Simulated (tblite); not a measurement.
CH$_{12}$N$_{2}$Si$_{4}$: geometry relaxation (part 2 of 2)

CH$_{12}$N$_{2}$Si$_{4}$; GFN2-xTB geometry optimisation, gas phase (tblite 0.8.0). It belongs to a series of runs on one base structure; here: constitutional isomer.

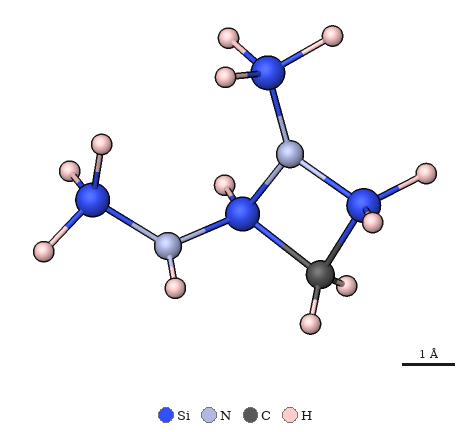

The geometry at step 163 of the log (ball-and-stick view, seen at a tilt).

Trajectory as extended XYZ, continued:
```
19
Properties=species:S:1:pos:R:3:forces:R:3 step=109 energy=-574.70814
Si   -2.7073    1.1761    0.6456   -0.0130   0.0040   0.0050
N    -1.7594   -0.2503    0.4069   -0.0070   0.0120  -0.0170
Si   -0.3788   -0.4633   -0.6063    0.0120   0.0030   0.0010
C     0.3769   -2.2120   -0.5332    0.0050  -0.0140   0.0010
Si    2.0024   -1.4234    0.0748    0.0040  -0.0050   0.0080
N     1.1569    0.1147    0.0337    0.0000   0.0020   0.0060
Si    1.6200    1.7077    0.5100   -0.0080  -0.0050  -0.0110
H    -2.1427    2.0777    1.6569    0.0080   0.0020  -0.0110
H    -2.7990    1.8428   -0.6492    0.0110   0.0030   0.0020
H    -4.0165    0.6934    1.0979   -0.0020   0.0090   0.0110
H    -1.8428   -0.9297    1.1456    0.0040  -0.0220   0.0160
H    -0.6877    0.1333   -1.9032    0.0050  -0.0060   0.0060
H    -0.0970   -2.8927    0.1677    0.0060   0.0010  -0.0050
H     0.4402   -2.7287   -1.4843   -0.0010   0.0030  -0.0100
H     2.4564   -1.7751    1.4217   -0.0130  -0.0010  -0.0040
H     3.1062   -1.4736   -0.8856   -0.0010   0.0160   0.0120
H     1.4537    2.6170   -0.6303   -0.0040   0.0050   0.0080
H     0.7853    2.1610    1.6307   -0.0030   0.0000  -0.0040
H     3.0233    1.6344    0.9236   -0.0020  -0.0080  -0.0120
19
Properties=species:S:1:pos:R:3:forces:R:3 step=127 energy=-574.71220
Si   -2.6623    1.1861    0.6610    0.0000  -0.0240  -0.0070
N    -1.7648   -0.2703    0.4004   -0.0080   0.0090  -0.0140
Si   -0.3884   -0.4798   -0.6213   -0.0080  -0.0080   0.0060
C     0.3917   -2.2197   -0.5732   -0.0030   0.0180   0.0030
Si    1.9826   -1.4253    0.1149    0.0010   0.0010   0.0000
N     1.1358    0.1095    0.0316    0.0140  -0.0060  -0.0030
Si    1.5830    1.7109    0.4896    0.0020   0.0120   0.0260
H    -2.0302    2.0903    1.6276    0.0030   0.0110   0.0040
H    -2.7831    1.8342   -0.6415   -0.0090  -0.0010   0.0100
H    -3.9610    0.7448    1.1815    0.0070   0.0100  -0.0040
H    -1.8441   -0.9458    1.1438    0.0050  -0.0100  -0.0110
H    -0.7011    0.1265   -1.9122   -0.0020  -0.0020  -0.0030
H    -0.0887   -2.9318    0.0901   -0.0130  -0.0170  -0.0170
H     0.4915   -2.6977   -1.5419    0.0030   0.0010   0.0240
H     2.3425   -1.8005    1.4844    0.0050   0.0100  -0.0010
H     3.1490   -1.4429   -0.7670    0.0030  -0.0100  -0.0020
H     1.3610    2.6114   -0.6483   -0.0020  -0.0030   0.0210
H     0.7782    2.1477    1.6393    0.0080   0.0120  -0.0120
H     2.9986    1.6616    0.8640   -0.0040   0.0000  -0.0200
19
Properties=species:S:1:pos:R:3:forces:R:3 step=145 energy=-574.71427
Si   -2.6404    1.1856    0.6706   -0.0120  -0.0100  -0.0090
N    -1.7729   -0.2826    0.3775   -0.0060  -0.0010  -0.0070
Si   -0.3921   -0.4848   -0.6404    0.0020   0.0140   0.0170
C     0.3971   -2.2195   -0.5877    0.0000   0.0090   0.0030
Si    1.9638   -1.4242    0.1539    0.0060   0.0100  -0.0200
N     1.1237    0.1124    0.0275    0.0110  -0.0010  -0.0120
Si    1.5730    1.7149    0.4829   -0.0040  -0.0010   0.0050
H    -1.9614    2.0855    1.6084    0.0030   0.0100   0.0060
H    -2.8091    1.8355   -0.6260    0.0020  -0.0050   0.0040
H    -3.9248    0.7635    1.2394    0.0070  -0.0030   0.0010
H    -1.8571   -0.9701    1.1094   -0.0040  -0.0020  -0.0110
H    -0.7055    0.1152   -1.9341    0.0060   0.0080   0.0030
H    -0.0994   -2.9566    0.0346   -0.0080  -0.0010   0.0040
H     0.5368   -2.6677   -1.5655    0.0050  -0.0190   0.0110
H     2.2855   -1.7729    1.5396   -0.0100  -0.0070   0.0000
H     3.1582   -1.4687   -0.6907   -0.0080   0.0090   0.0060
H     1.2980    2.6246   -0.6348   -0.0050  -0.0090  -0.0010
H     0.8137    2.1493    1.6638    0.0120  -0.0070   0.0040
H     3.0032    1.6699    0.7945    0.0050   0.0060  -0.0050
19
Properties=species:S:1:pos:R:3:forces:R:3 step=163 energy=-574.71975
Si   -2.5940    1.1820    0.6737   -0.0150  -0.0110  -0.0080
N    -1.8018   -0.3032    0.2718    0.0110   0.0070  -0.0160
Si   -0.3806   -0.4768   -0.6947    0.0100  -0.0120  -0.0070
C     0.3985   -2.2150   -0.5895   -0.0070   0.0090   0.0020
Si    1.9230   -1.4163    0.2318    0.0080   0.0010  -0.0050
N     1.1098    0.1243    0.0246    0.0060  -0.0080  -0.0050
Si    1.5679    1.7230    0.4815   -0.0130   0.0040   0.0130
H    -1.7835    2.0681    1.5140    0.0130   0.0120  -0.0060
H    -2.9213    1.8404   -0.5910    0.0120  -0.0100   0.0230
H    -3.7973    0.7784    1.4079   -0.0070  -0.0080  -0.0180
H    -1.9687   -1.0659    0.9080   -0.0070   0.0230   0.0120
H    -0.6279    0.1350   -1.9978   -0.0140  -0.0030   0.0130
H    -0.1349   -2.9426    0.0143   -0.0040   0.0080   0.0030
H     0.5881   -2.6794   -1.5513    0.0100   0.0090   0.0060
H     2.1439   -1.7418    1.6430    0.0060  -0.0140  -0.0040
H     3.1692   -1.4729   -0.5316    0.0040  -0.0060   0.0070
H     1.0550    2.6394   -0.5395   -0.0100   0.0200  -0.0020
H     1.0133    2.0775    1.7965    0.0060  -0.0080   0.0040
H     3.0315    1.7549    0.5511   -0.0060  -0.0120  -0.0140
19
Properties=species:S:1:pos:R:3:forces:R:3 step=181 energy=-574.72224
Si   -2.5724    1.1925    0.6562   -0.0380  -0.0230  -0.0590
N    -1.8104   -0.3059    0.2477    0.0090  -0.0090   0.0000
Si   -0.3812   -0.4862   -0.7057   -0.0210  -0.0020   0.0000
C     0.4038   -2.2200   -0.5820   -0.0080   0.0190  -0.0100
Si    1.9190   -1.4104    0.2428    0.0330   0.0100  -0.0010
N     1.1033    0.1274    0.0157   -0.0010  -0.0300   0.0140
Si    1.5484    1.7236    0.4954    0.0040  -0.0240  -0.0080
H    -1.7139    2.0679    1.4528    0.0210   0.0510   0.0420
H    -2.9293    1.8456   -0.6035    0.0120  -0.0070   0.0120
H    -3.7642    0.8105    1.4186   -0.0050  -0.0020   0.0040
H    -1.9935   -1.0653    0.8830    0.0060   0.0050   0.0040
H    -0.6357    0.1217   -2.0093    0.0090  -0.0110   0.0040
H    -0.1265   -2.9437    0.0285   -0.0210  -0.0010  -0.0080
H     0.5994   -2.6909   -1.5389    0.0070  -0.0040  -0.0020
H     2.1305   -1.7538    1.6516   -0.0050   0.0190   0.0060
H     3.1778   -1.4619   -0.4995    0.0000  -0.0010  -0.0090
H     0.9256    2.6603   -0.4428   -0.0030   0.0000   0.0020
H     1.0980    2.0096    1.8652   -0.0010  -0.0010   0.0170
H     3.0117    1.7885    0.4470    0.0010   0.0130  -0.0090
19
Properties=species:S:1:pos:R:3:forces:R:3 step=199 energy=-574.72712
Si   -2.5919    1.2128    0.6080    0.0010  -0.0050   0.0060
N    -1.8001   -0.2898    0.2769    0.0000   0.0030  -0.0010
Si   -0.3801   -0.4944   -0.6845   -0.0010   0.0050  -0.0020
C     0.4033   -2.2288   -0.5683   -0.0050   0.0020   0.0010
Si    1.9390   -1.4207    0.2209    0.0040   0.0050  -0.0030
N     1.1109    0.1142    0.0273   -0.0040   0.0020  -0.0030
Si    1.5487    1.7048    0.5308   -0.0040   0.0000   0.0010
H    -1.7978    2.1188    1.4447    0.0010  -0.0020   0.0050
H    -2.8645    1.8324   -0.6864   -0.0010   0.0040  -0.0080
H    -3.8278    0.8394    1.3029    0.0040  -0.0010  -0.0020
H    -1.9492   -1.0084    0.9667    0.0000   0.0000   0.0020
H    -0.6395    0.0976   -1.9941    0.0060  -0.0040   0.0050
H    -0.1212   -2.9462    0.0548   -0.0030  -0.0050  -0.0050
H     0.5799   -2.7056   -1.5262   -0.0040  -0.0050   0.0020
H     2.1927   -1.7514    1.6253    0.0040   0.0000   0.0000
H     3.1701   -1.4718   -0.5670    0.0030   0.0020   0.0050
H     0.7750    2.6508   -0.2757   -0.0050   0.0010  -0.0020
H     1.2531    1.8961    1.9591    0.0040   0.0010  -0.0010
H     2.9895    1.8594    0.3077    0.0010  -0.0050   0.0030
```

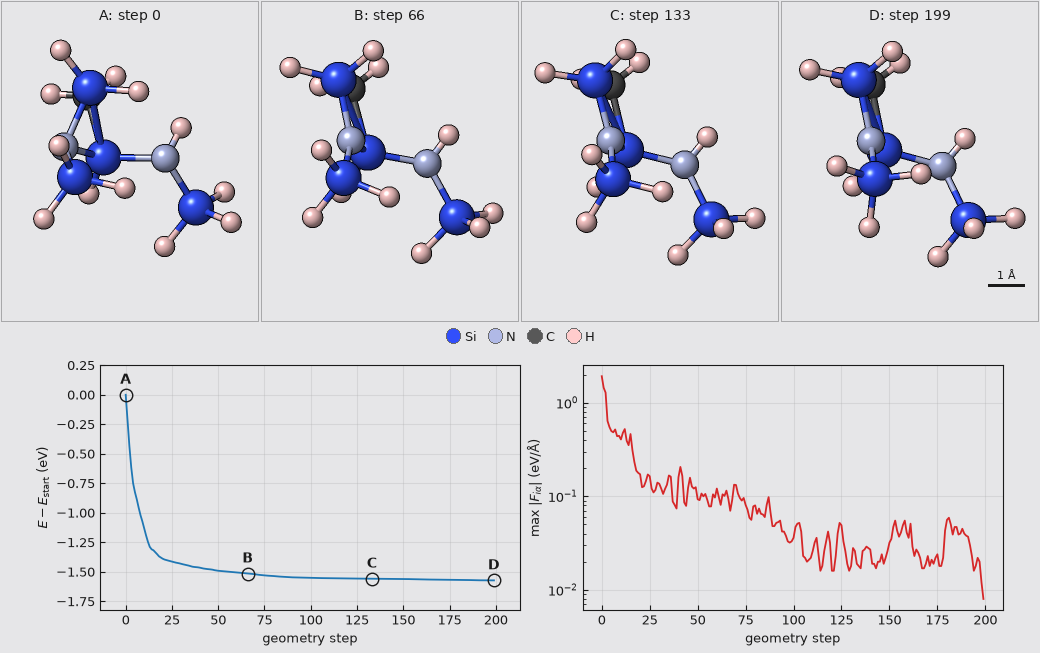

Frames of the relaxation (ball-and-stick view, seen at a tilt) above the curves, on which the letters mark them (steps are counted from 0).

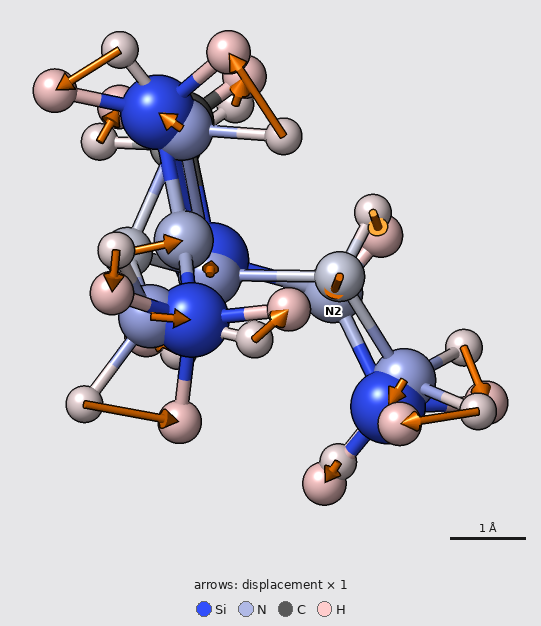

Start (faint) and end (solid) with the displacements as orange arrows, at true length (ball-and-stick view, seen at a tilt). The two geometries are laid on each other by the best rigid fit. Over 199 geometry steps the energy falls by 1.572 eV. The largest force component goes from 1.9 to 0.008 eV/Å. The atom that moves furthest after the best rigid fit is H17 (1.41 Å). By element the largest moves are H 1.41 Å, N 0.97 Å, Si 0.56 Å, C 0.34 Å. Among the contacts that change: Si3–Si5 2.407 → 2.656 Å, N2–Si3 1.788 → 1.727 Å, N2–H11 1.063 → 1.007 Å, Si5–N6 1.809 → 1.755 Å. Among the angles that change: Si3–Si5–H15 89.2° → 123.8°, N2–Si3–Si5 92.1° → 124.7°, Si3–Si5–H16 153.2° → 124.3°. (Atoms are counted from 1 in the order of the input.)

The run was set up as follows.

The input:
```
{"job": {"kind": "relax", "xc": "GFN2-xTB", "basis": "xTB"}, "charge": 0, "multiplicity": 1}
Si    -2.656300     0.847800     0.834800
N     -1.125700    -0.028300     0.924700
Si    -0.318700    -0.222800    -0.659000
C      0.282500    -1.990900    -0.802900
Si     1.596800    -1.275400     0.348500
N      1.408800     0.190000    -0.695100
Si     1.915500     1.667900     0.119700
H     -2.734200     1.696600     2.053400
H     -2.791400     1.639900    -0.382300
H     -3.782300    -0.114600     0.948800
H     -1.368700    -0.999200     1.282800
H     -1.111600     0.212400    -1.809700
H     -0.370100    -2.746200    -0.314400
H      0.677400    -2.197900    -1.794200
H      1.048300    -0.966000     1.663400
H      2.887400    -1.926600     0.298500
H      2.036700     2.738100    -0.886500
H      1.103100     2.045800     1.269100
H      3.292500     1.438700     0.623100
```

The first line tells a small driver script what to run in tblite; the rest is the geometry in Å.

Launch command:
```bash
OMP_NUM_THREADS=1 python <driver script> task.json out
```

Summary:

- outcome: converged
- total energy: −574.7271 eV
- hardware: 1 CPU thread, shared host
- wall time: 1.8 s
- peak memory: 0.18 GiB

Hardware: one thread of Arm Neoverse V2. The machine was shared with other jobs.
